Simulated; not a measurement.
**Single-point calculation, with input and output: Mg₅ZnS₆ (charge −1)**

The run: single-point calculation of Mg₅ZnS₆ (P31m, 12 atoms in the cell, total charge −1). Method and program: DFT, PBE, plane waves, PAW.

The structure was made by a generator, so it may or may not be a known phase.

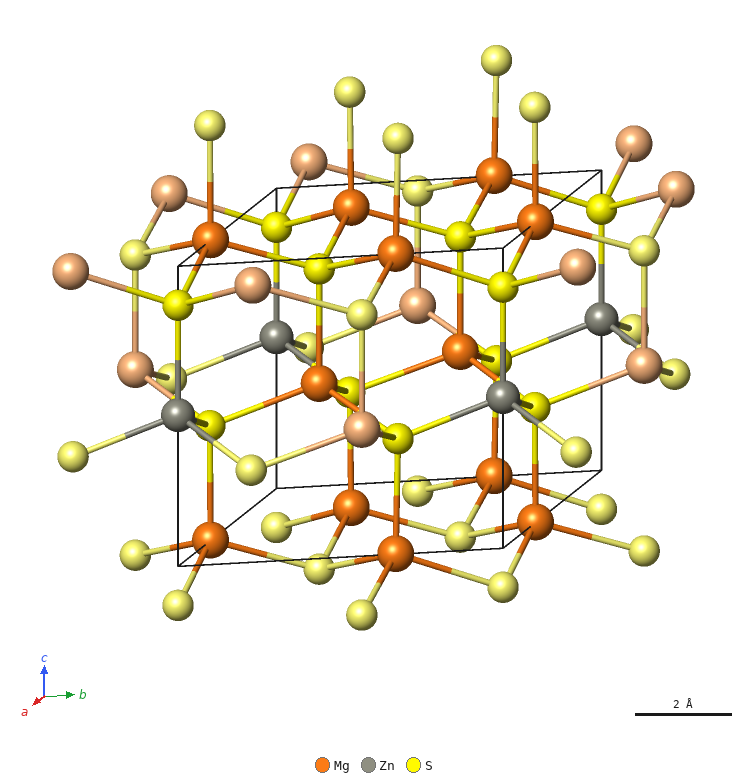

*The structure as given in the input (ball-and-stick view of the cell of the calculation, seen slightly off an axis; neighbours outside the cell are drawn fainter). An atom can appear more than once, as a periodic image.*

The input
```yaml
crystal:
  lattice:
    - [6.9608645206, 0.0, 0.0]
    - [-3.4804322603, 6.0282855072, 0.0]
    - [0.0, 0.0, 6.4669947379]
  atoms:
    - { symbol: Mg, position: [0.0, 0.6698497912, 0.0022713501] }
    - { symbol: Mg, position: [0.6698497912, 0.0, 0.0022713501] }
    - { symbol: Mg, position: [0.3301502088, 0.3301502088, 0.0022713501] }
    - { symbol: Mg, position: [0.3333333333, 0.6666666667, 0.502792316] }
    - { symbol: Mg, position: [0.6666666667, 0.3333333333, 0.502792316] }
    - { symbol: Zn, position: [0.0, 0.0, 0.504060162] }
    - { symbol: S, position: [0.0, 0.6769643569, 0.3848228586] }
    - { symbol: S, position: [0.6769643569, 0.0, 0.3848228586] }
    - { symbol: S, position: [0.3230356431, 0.3230356431, 0.3848228586] }
    - { symbol: S, position: [0.3333333333, 0.6666666667, 0.8844392957] }
    - { symbol: S, position: [0.0, 0.0, 0.8701919887] }
    - { symbol: S, position: [0.6666666667, 0.3333333333, 0.8844392957] }
basis:
  ecutwfc: 420
  xc_grid: 2
kpoints:
  mp_grid: { grid: [6, 6, 4] }
hamiltonian:
  xc: pbe
scf:
  occupations: { method: fixed }
  lower_state_search: light
output:
  forces: true
  eigenvalues: true
  stress: true
total_charge: -1
```

Launch command:
```bash
dft run input.yaml --threads 4 --pin off --max-ram 8192MiB --backend cpu --events-out ev --progress --plain --runs-dir out
```

Output
```
Error: inconsistent input (scf.occupations.method, magnetization): a σ = 0 step fill (method: fixed, or a smearing width below the step floor) cannot realise an odd electron count (99) without a locked total moment — the per-k integer fill puts the same N_el/2 bands in each spin channel; set magnetization.spin_polarized: true with magnetization.spin_locking.lock_magnetization: hard and an odd magnetization.initial_magnetization (the unpaired electron then fills one channel), or use a smearing method with a finite width, such as fermi_dirac
```

Outcome

```csv
quantity,value
outcome,refused by the program
space group (tolerance 0.01 Å),P31m (157)
hardware,"4 threads of Intel Xeon (Granite Rapids), 64 GiB of memory available, shared host"
```

Diagnosis

Settings chosen away from the usual ones: scf.lower_state_search set to light; basis.xc_grid set to 2; total_charge set to -1. The program refused the input: “inconsistent input (scf.occupations.method, magnetization): a σ = 0 step fill (method: fixed, or a smearing width below the step floor) cannot realise an odd electron count (99) without a locked total moment — the per-k integer fill puts the same N_el/2 bands in each spin channel …”

Cost: the run behind this (12 atoms in its input) lasted 0.04 s of wall time on 4 threads of Intel Xeon 6975P-C (Granite Rapids). The machine was shared, so the time is rough. The program was a development build.
